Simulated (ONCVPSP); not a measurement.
**Pseudopotential generation for O: ONCV, PBE**

Aim: build the potential from the settings below, then test how well it stands in for the atom: other configurations, scattering, ghost states and the plane-wave cutoff that it needs.

Method: ONCVPSP 4.0.1.1 (patched build), PBE, scalar-relativistic.

## (1) The design

Typed settings, in words:

- element: oxygen (O, Z = 8)
- type: optimised norm-conserving Vanderbilt (ONCV)
- frozen core: [He]
- valence charge: 6
- reference configuration: 2s2 2p4
- partial waves: 2s: rc 0.70 bohr, ncon 4, nbas 7, qcut 7.8 1/bohr, 2 projectors, debl 1.6 Ha; 2p: rc 1.10 bohr, ncon 3, nbas 7, qcut 14 1/bohr, 2 projectors, debl 3.6 Ha
- local potential: polynomial inside 0.65 bohr (lpopt 2, dvloc0 3 Ha)
- core correction: polynomial model core, fcfact 0.6

An earlier all-electron run gives the scale for the radii.

All-electron outer shells of the reference configuration (PBE, scalar-relativistic, ld1.x):

```csv
shell,level (eV),outermost node (bohr),outermost maximum (bohr)
1s,-514.70,–,0.13
2s,-23.96,0.28,0.87
2p,-9.03,–,0.82
```

## (2) The generation run

The input, O.dat:

```
# ATOM AND REFERENCE CONFIGURATION
# atsym  z   nc   nv     iexc    psfile
  O 8.00    1    2        4      upf
#
#   n    l    f
    1    0    2.00
    2    0    2.00
    2    1    4.00
#
# PSEUDOPOTENTIAL AND OPTIMIZATION
# lmax
    1
#
#   l,   rc,      ep,       ncon, nbas, qcut
    0    0.70    0.00    4    7    7.80
    1    1.10    0.00    3    7   14.00
#
# LOCAL POTENTIAL
# lloc, lpopt,  rc(5),   dvloc0
    4    2    0.65    3.00
#
# VANDERBILT-KLEINMAN-BYLANDER PROJECTORs
# l, nproj, debl
    0    2    1.60
    1    2    3.60
#
# MODEL CORE CHARGE
# icmod, fcfact, rcfact
    1    0.60    0.00
#
# LOG DERIVATIVE ANALYSIS
# epsh1, epsh2, depsh
   -2.00    5.00    0.02
#
# OUTPUT GRID
# rlmax, drl
    6.00    0.01
#
# TEST CONFIGURATIONS
# ncnf
    4
# nvcnf
#   n    l    f
    2
    2    0    2.00
    2    1    3.00
#
    2
    2    0    2.00
    2    1    2.00
#
    2
    2    0    2.00
    2    1    1.00
#
    2
    2    0    1.00
    2    1    4.00
#
```

Command:

```bash
$ oncvpsp.x < O.dat > O.out
```

Output in O.out (without the consistency checks and plot data):

```text
ONCVPSP  (Optimized Norm-Conservinng Vanderbilt PSeudopotential)
scalar-relativistic version 4.0.1.1, modified

#   n    l    f        energy (Ha)
    1    0    2.00    -1.8914769E+01
    2    0    2.00    -8.8057190E-01
    2    1    4.00    -3.3186936E-01

Reference configufation results
  iterations    20
  all-electron total energy (Ha)   -7.50018258D+01

Begin loop to  construct optimized pseudo wave functions
and semi-local pseudopoentials for all angular momenta

   Wellstate for l =  0  n =  3
     eigenvalue =   0.7194
     asymptotic potential =   1.2194
     half-point radius =  2.9155

Calculating optimized projector #   1

 for l=   0

    Fraction of norm inside rc  0.186415
    Optimizing pswf for qcut=   7.77 a_B^-1,  ecut=  30.22 Ha
    Residual kinetic energy error=  6.53D-03 Ha

    Energy error per electron        Cutoff
         Ha          eV             Ha
         0.01000     0.27211       27.58
         0.00100     0.02721       72.22
         0.00010     0.00272      180.22
         0.00001     0.00027      223.26

Calculating optimized projector #   2

 for l=   0

    Fraction of norm inside rc  0.048199
    Optimizing pswf for qcut=   7.77 a_B^-1,  ecut=  30.22 Ha
    Residual kinetic energy error=  2.90D-03 Ha

    Energy error per electron        Cutoff
         Ha          eV             Ha
         0.01000     0.27211       21.16
         0.00100     0.02721       69.57
         0.00010     0.00272      298.87
         0.00001     0.00027      359.75

   Wellstate for l =  1  n =  4
     eigenvalue =   3.2681
     asymptotic potential =   3.7681
     half-point radius =  2.6325

Calculating optimized projector #   1

 for l=   1

    Fraction of norm inside rc  0.498557
    Optimizing pswf for qcut=  14.01 a_B^-1,  ecut=  98.09 Ha
    Residual kinetic energy error=  1.35D-08 Ha

    Energy error per electron        Cutoff
         Ha          eV             Ha
         0.01000     0.27211       39.13
         0.00100     0.02721       54.01
         0.00010     0.00272       66.35
         0.00001     0.00027       76.61

Calculating optimized projector #   2

 for l=   1

    Fraction of norm inside rc  0.081912
    Optimizing pswf for qcut=  14.01 a_B^-1,  ecut=  98.09 Ha
    Residual kinetic energy error=  6.02D-08 Ha

    Energy error per electron        Cutoff
         Ha          eV             Ha
         0.01000     0.27211       40.43
         0.00100     0.02721       56.51
         0.00010     0.00272       69.87
         0.00001     0.00027       80.53

Construct Vanderbilt / Kleinmman-Bylander projectors

B matrix Hermiticity error, ll=   0
   1   2    7.5816E-05

  Orthonormal projector coefficients  1.9734E+02  5.6807E+00

B matrix Hermiticity error, ll=   1
   1   2   -1.8220E-04

  Orthonormal projector coefficients -8.6841E+00 -1.2242E+00

Model core correction analysis
  based on d2Exc/dn_idn_j

d2excae - all-electron derivatives

   -3.707111D-02   -2.998702D-02
   -3.037009D-02   -2.817863D-02

d2excps - pseudofunction derivatives with no core correction

   -3.588344D-02   -3.171718D-02
   -3.209929D-02   -3.053086D-02

rms 2nd derivative error    1.797719E-03

Polynomial model core charge

d2excps - pseudofunction derivatives with core correction

   -3.631628D-02   -3.133029D-02
   -3.171316D-02   -2.937080D-02

rms 2nd derivative error    1.183137E-03

Pseudoatom total energy  -15.834720

Diagnostic tests using Vanderbilt-Kleinman-Bylander pseudopotentials
  1 or more projectors used as specified by nproj input data

   l    rcore       rmatch      e in        delta e   norm test  slope test

   0   0.7004018   0.7216675  -0.8805719  -0.0000091   1.0000507   1.0000222
   0   0.7004018   0.7216675   0.7194281   0.0000577   1.0002433   1.0002433

   1   1.1035545   1.1370608  -0.3318694  -0.0000084   1.0000350   1.0000458
   1   1.1035545   1.1370608   3.2681306   0.0000148   1.0001932   1.0001932

 Testing for bound ghosts
   n   l    E NL Schr. Eq   E Basis Diag.   E Cutoff

   1   0       -0.880581       -0.697714    378.95

   2   1       -0.331878       -0.306026    181.76

 Testing for highly-localized positive-energy ghosts
       l    <radius>/rc     E Basis Diag.   E Cutoff

       0        0.459797      466.975653    378.95  WARNING - GHOST(+)

Test configuration 0

   n   l     f        eae           eps        diff
   1   0  2.0000  -18.91476935
   2   0  2.0000   -0.88057190   -0.88058100   -9.10D-06
   2   1  4.0000   -0.33186936   -0.33187777   -8.42D-06

    Total energies and differences
      AE_ref= -7.50018258D+01  AE_tst= -7.50018258D+01  dif=  0.00D+00
      PS_ref= -1.58347202D+01  PS_tst= -1.58347202D+01  dif= -9.77D-14
      PSP excitation error=  9.77D-14

Test configuration 1

   n   l     f        eae           eps        diff
   1   0  2.0000  -19.60819054
   2   0  2.0000   -1.45761465   -1.45762302   -8.37D-06
   2   1  3.0000   -0.89851879   -0.89812970    3.89D-04

    Total energies and differences
      AE_ref= -7.50018258D+01  AE_tst= -7.43980121D+01  dif=  6.04D-01
      PS_ref= -1.58347202D+01  PS_tst= -1.52310027D+01  dif=  6.04D-01
      PSP excitation error=  9.62D-05

Test configuration 2

   n   l     f        eae           eps        diff
   1   0  2.0000  -20.49678569
   2   0  2.0000   -2.14418580   -2.14344946    7.36D-04
   2   1  2.0000   -1.58911092   -1.58690991    2.20D-03

    Total energies and differences
      AE_ref= -7.50018258D+01  AE_tst= -7.31637494D+01  dif=  1.84D+00
      PS_ref= -1.58347202D+01  PS_tst= -1.39978109D+01  dif=  1.84D+00
      PSP excitation error=  1.17D-03

Test configuration 3

   n   l     f        eae           eps        diff
   1   0  2.0000  -21.56493167
   2   0  2.0000   -2.92121457   -2.91783262    3.38D-03
   2   1  1.0000   -2.38713604   -2.37982836    7.31D-03

    Total energies and differences
      AE_ref= -7.50018258D+01  AE_tst= -7.11841145D+01  dif=  3.82D+00
      PS_ref= -1.58347202D+01  PS_tst= -1.20224892D+01  dif=  3.81D+00
      PSP excitation error=  5.48D-03

Test configuration 4

   n   l     f        eae           eps        diff
   1   0  2.0000  -19.61220693
   2   0  1.0000   -1.46270236   -1.46245003    2.52D-04
   2   1  4.0000   -0.90252812   -0.90266075   -1.33D-04

    Total energies and differences
      AE_ref= -7.50018258D+01  AE_tst= -7.38383737D+01  dif=  1.16D+00
      PS_ref= -1.58347202D+01  PS_tst= -1.46713580D+01  dif=  1.16D+00
      PSP excitation error=  8.99D-05
```

It took 2.7 s on 1 thread of AMD EPYC 7R43, shared host.

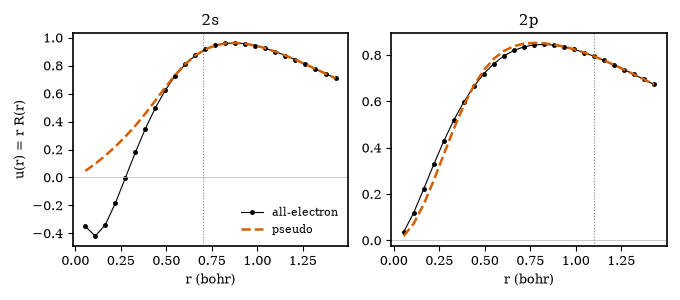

Bound waves of the atom and their pseudo partners (2s, 2p), with the matching radii dotted. The curves join 26 sampled radii.

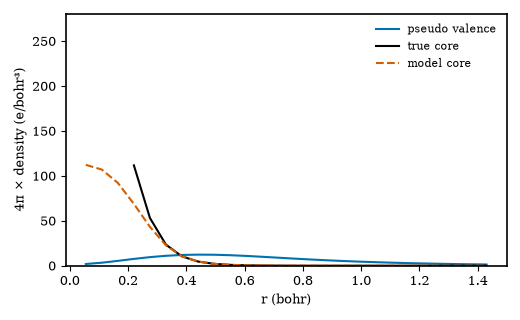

Valence density, true core and model core. The true core is left out near the nucleus, where the program caps it.

## (3) The configuration tests of the same run

The tests as a table, with energies relative to 2s2 2p4.

```tsv
valence configuration	charge	ΔE all-electron (eV)	error AE − PS (meV)
2s2 2p3	+1	16.431	+2.6
2s2 2p2	+2	50.017	+32
2s2 2p1	+3	103.885	+149
2s1 2p4	+1	31.659	+2.4
```

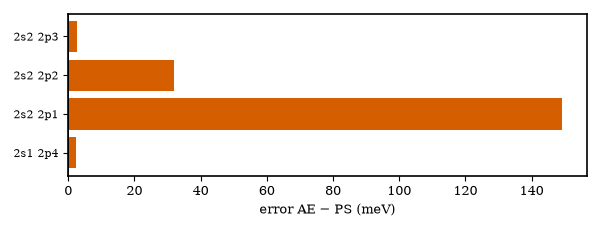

Error of the potential in each test configuration.

## (4) Does it scatter like the atom?

Taken from the files of the generation run. The phase is arctan(r·R′/R) of the radial function R, unwrapped, with energies in Ha. A pole is an energy at which the radial function vanishes at the test radius. The pseudo phase is shifted by a multiple of π to meet the all-electron one at the reference energy. Levels narrower than the energy grid can be missing from the poles. The last column is the largest difference on the grid between −0.5 and +0.5 Ha.

| channel | radius (bohr) | reference (Ha) | poles AE | poles PS | window around the reference with phases within 0.05 rad (Ha) | largest difference near zero (rad) |
| --- | --- | --- | --- | --- | --- | --- |
| s | 0.71 | -0.88 | none | none | the whole range | 0.000 |
| p | 1.12 | -0.33 | 1.84 | 1.84 | the whole range | 0.000 |

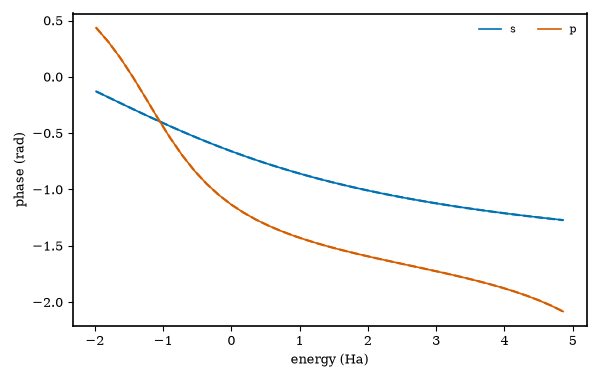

Phases by channel: all-electron solid, pseudo dashed.

## (5) Plane-wave cutoff and ghosts

From the same output: the cutoffs (Ha) at which the residual kinetic energy of the hardest occupied pseudo-wave falls to 1 and 0.1 mHa per electron are 72 Ha and 180 Ha.

The program's own ghost test: no bound ghost flagged; GHOST(+) flagged for s at 12707.1 eV.

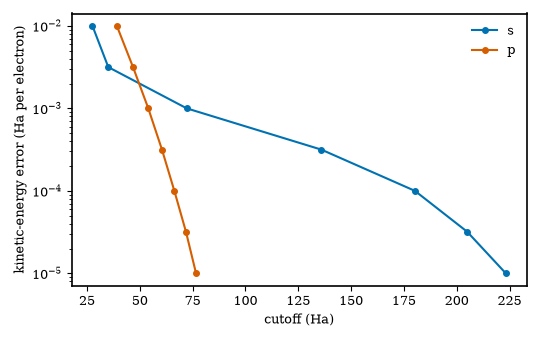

Convergence profile of the first projector's wave in each channel.

## (6) Summary of results

| quantity | value |
| --- | --- |
| cutoffs for 1 and 0.1 mHa per electron, occupied waves | 72 Ha and 180 Ha |
| bound ghosts | none found |
| GHOST(+) flags | none at low energy (1 near or above the test basis's cutoff) |
| largest test error (AE − PS) | +149 meV, for 2s2 2p1 |
| largest phase difference near zero energy, channels read | 0.000 rad |
| rms error of d²Exc/dn², without and with the model core | 1.80 and 1.18 mHa |

**Reading.** The worst unpolarised test, 2s2 2p1, is off by 149 meV on 103.9 eV; by total energies transferability rates as fair for so large an energy. That test lies far up in energy; among those under 40 eV, nearer to bonding, the largest error is 2.6 meV. By its cutoff, 72 Ha for the looser tolerance, it is very hard. At the looser tolerance the 2s wave is the slowest; 2p needs 54 Ha. No bound ghost shows below the valence levels. Near zero energy the phases of the channels with partial waves agree within 0.001 rad. These are tests on the free atom; a crystal test is still owed.
